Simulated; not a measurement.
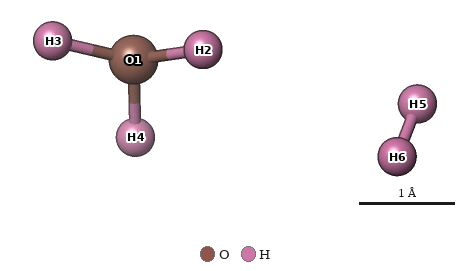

**Figure 1.** The input geometry of the first run (ball-and-stick view, seen at a tilt; atoms are numbered from 1 in the order of the input).

**What a change does: single-point calculation on H5O**

System: H5O, charge +1.
Method of the first run: RHF/def2-TZVPD.

Text and figures count atoms from 1; the logs count them from 0 in places.

**The input, the first run**
```yaml
crystal:
  periodic: [false, false, false]
  atoms:
    - { symbol: O, position_ang: [-0.132783, 0.12477, -0.934809] }
    - { symbol: H, position_ang: [-0.043576, 0.064004, 0.030004] }
    - { symbol: H, position_ang: [-0.622939, -0.601519, -1.328575] }
    - { symbol: H, position_ang: [0.68821, 0.325244, -1.39149] }
    - { symbol: H, position_ang: [1.241001, 1.318759, 1.559089] }
    - { symbol: H, position_ang: [1.671049, 0.714215, 1.534344] }
total_charge: 1
basis:
  gaussian: { orbitals: def2-TZVPD }
hamiltonian:
  xc: hf
output:
  forces: true
```

Command:
```bash
dft run input.yaml --threads 1 --pin off --max-ram 2560MiB --backend cpu --events-out ev --progress --plain --runs-dir out
```

Hardware: 1 thread of Arm Neoverse V2, 112 GiB of memory available, shared host.

**Output (the first run)**
```
Engine: dft, aarch64-unknown-linux-gnu
Functional definition: HF
  exchange = exact_x
  correlation = 0
470 factors; their error is unknown
mean field evaluation 1: about -2103.8158 eV, gradient 5.5e1 eV
mean field evaluation 2: about -2106.8691 eV, gradient 3.1e1 eV
mean field evaluation 4: about -2108.2050 eV, gradient 3.1e-1 eV
mean field evaluation 8: about -2108.2375 eV, gradient 2.7e-5 eV
mean field -2108.23753456 eV, -77.4763003802 hartree, gradient 1.4e-5 eV, S^2 0.000000; 0 other end points of the search recorded, 0 dependent functions left out
the calculation of the forces begins
reference -2108.23753456 eV, -77.4763003802 hartree; 6, 6 occupied and 79, 79 virtual orbitals, 470 factors
Total energy: -2108.23753456 eV, -77.4763003802 hartree
Atom 0 at    -0.132783     0.124770    -0.934809 Å, force    -0.063232    -0.039269     0.361555 eV/Å
Atom 1 at    -0.043576     0.064004     0.030004 Å, force     0.066349     0.069627    -0.373980 eV/Å
Atom 2 at    -0.622939    -0.601519    -1.328575 Å, force    -0.028962    -0.028258     0.002189 eV/Å
Atom 3 at     0.688210     0.325244    -1.391490 Å, force     0.063137     0.024530     0.038528 eV/Å
Atom 4 at     1.241001     1.318759     1.559089 Å, force     0.041647    -0.094618    -0.021794 eV/Å
Atom 5 at     1.671049     0.714215     1.534344 Å, force    -0.078939     0.067988    -0.006497 eV/Å
Dipole moment:    -0.035678    -0.333018    -0.269311 e Å
```

The input of the second run differs as follows (lines with − go, lines with + come):
```diff
-    - { symbol: H, position_ang: [1.241001, 1.318759, 1.559089] }
-    - { symbol: H, position_ang: [1.671049, 0.714215, 1.534344] }
+    - { symbol: H, position_ang: [-1.564526, -0.58798, 2.573753] }
+    - { symbol: H, position_ang: [-1.134478, -1.192525, 2.549009] }
```

Predict how the results change.

With the same method and basis, the second run lies 1.0 kcal/mol higher. The largest force goes from 0.386 to 0.431 eV/Å.

**Output (the second run)**
```
Engine: dft, aarch64-unknown-linux-gnu
Functional definition: HF
  exchange = exact_x
  correlation = 0
470 factors; their error is unknown
mean field evaluation 1: about -2103.8661 eV, gradient 5.5e1 eV
mean field evaluation 2: about -2106.8532 eV, gradient 3.1e1 eV
mean field evaluation 4: about -2108.1633 eV, gradient 3.1e-1 eV
mean field evaluation 8: about -2108.1956 eV, gradient 2.7e-5 eV
mean field -2108.19562095 eV, -77.4747600836 hartree, gradient 1.4e-5 eV, S^2 0.000000; 0 other end points of the search recorded, 0 dependent functions left out
the calculation of the forces begins
reference -2108.19562095 eV, -77.4747600836 hartree; 6, 6 occupied and 79, 79 virtual orbitals, 470 factors
Total energy: -2108.19562095 eV, -77.4747600836 hartree
Atom 0 at    -0.132783     0.124770    -0.934809 Å, force     0.018359     0.025734     0.430247 eV/Å
Atom 1 at    -0.043576     0.064004     0.030004 Å, force    -0.055079    -0.004388    -0.407109 eV/Å
Atom 2 at    -0.622939    -0.601519    -1.328575 Å, force    -0.045678    -0.055321     0.017396 eV/Å
Atom 3 at     0.688210     0.325244    -1.391490 Å, force     0.060558     0.020908     0.003254 eV/Å
Atom 4 at    -1.564526    -0.587980     2.573753 Å, force     0.109142    -0.128064    -0.033219 eV/Å
Atom 5 at    -1.134478    -1.192525     2.549009 Å, force    -0.087303     0.141131    -0.010568 eV/Å
Dipole moment:     0.329480    -0.084999    -0.441841 e Å
```

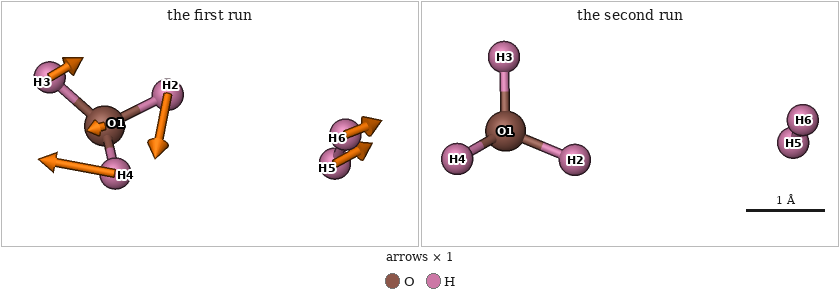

**Figure 2.** The two input geometries at one scale (ball-and-stick view, seen at an oblique angle). The orange arrows on the first give the shifts of the atoms after the best rigid fit, at true length. The atom that moves furthest after the best rigid fit is H4 (1.03 Å). Largest moves by element: H 1.03 Å, O 0.27 Å.

**The two runs side by side**

| quantity | the first run | the second run |
| --- | --- | --- |
| outcome | converged | converged |
| total energy (hartree) | −77.476300 | −77.474760 |
| largest force (eV/Å) | 0.386 | 0.431 |
| basis functions | 85 | 85 |

Run times: of two timed runs behind this (inputs of 6 atoms), the shorter took 0.26 s of wall time and the longer 0.27 s, on one thread of Arm Neoverse V2. The machines were shared, so the times are rough. The program was a development build.
